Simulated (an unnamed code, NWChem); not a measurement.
CH3F3Si (methyltrifluorosilane): a line through the functionals

The species is CH3F3Si (8 atoms), meant as a singlet with charge 0. SMILES: `C[Si](F)(F)F`. The coordinates come from a PBE0-D4/def2-TZVP relaxation.

The dipole moment y, in D, basis 6-31G(d); a is the functional's share of exact exchange. Programs: unnamed code, NWChem 7.3.0.

```
functional  program     a  y (D)
      BLYP   NWChem     0   2.20
      TPSS   NWChem     0   2.18
     B3LYP  unnamed   0.2   2.30
      PBE0   NWChem  0.25      ?
     BHLYP   NWChem   0.5   2.41
```

Q: Fit y = c + s·a to the known rows and predict PBE0.

A: 
1. Means of the 4 rows: a = 0.1750, y = 2.272.
2. Σ(Δa)² = 0.1675, Σ(Δa·Δy) = 0.07425, so the slope is 0.07425/0.1675 = 0.44328.
3. Intercept: 2.272 − (0.44328) × 0.1750 = 2.194. The largest residual of the fit is 0.017.
4. PBE0: 2.194 + (0.44328) × 0.25 = 2.30 D.

The run gave 2.34 D, so the prediction is off by -0.04 D, more than the scatter of the fit. More exact exchange makes the molecule more polar here.

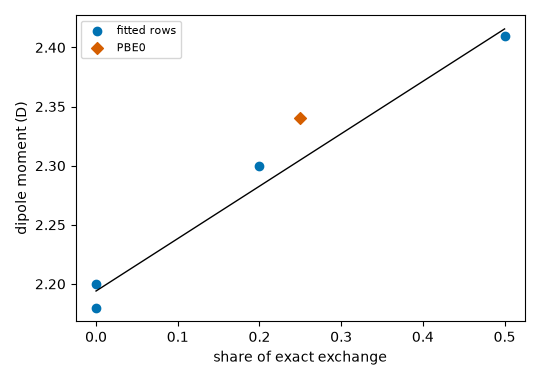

The fitted line, with the withheld row.

Wall-clock with 8 atoms in the input: unnamed code, 8.1 s, on one thread. Time covers all that its run computed. The hosts were shared, and the unnamed code was a development build.
